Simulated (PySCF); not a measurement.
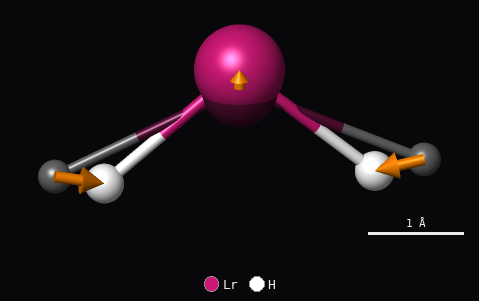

A relaxation of LrH$_{2}$ (charge +1). The starting structure is drawn faded, the final one solid; orange arrows show the displacements, at their true length. The two geometries are superimposed by the best rigid fit.

A ball-and-stick model, seen at a tilt.

Theory: PySCF, RKS PBE0, Lr Stuttgart RSC 1997 with ECP60, H def2-SVP; non-relativistic Hamiltonian with scalar-relativistic core potentials; density fitting.

The input:
```
mol = gto.M(atom='''
Lr     0.00000     0.00000    -0.00671
H      1.96610    -0.00000     0.87319
H     -1.96610     0.00000     0.87319''',
    basis={'Lr': 'Stuttgart RSC 1997', 'H': 'def2-SVP'},
    ecp={'Lr': 'Stuttgart RSC 1997'},
    charge=1, spin=0)
mf = dft.RKS(mol, xc='PBE0')
mf.grids.atom_grid = (50, 194)  # f atoms: at least (60, 302), unpruned
mf = mf.density_fit()  # Lr AutoAux, H def2-universal-JKFIT
mf.conv_tol = 1e-08; mf.max_cycle = 55
mf.kernel(dm0)
# quasi-Newton relaxation in Cartesian coordinates to a largest gradient under 0.00045 Eh/bohr, steps kept in the point group
```

Run as
```bash
OMP_NUM_THREADS=2 python run.py
```

What happened in the run?

Answer. The largest moves after the best rigid fit, 0.54 Å, are those of H2 and H3. By element the largest moves are H 0.54 Å, Lr 0.20 Å. Among the contacts that change: Lr1–H2 2.154 → 1.865 Å. Among the angles between lasting bonds that change: H2–Lr1–H3 131.8° → 101.1°. Over 5 geometry steps the energy falls by 0.865 eV. The largest force component goes from 1.7 to 0.003 eV/Å.

The PySCF run behind this (3 atoms in its input) needed 14 s of wall time on 2 threads of Intel Xeon 6975P-C (Granite Rapids). The host was shared, so the time is rough.
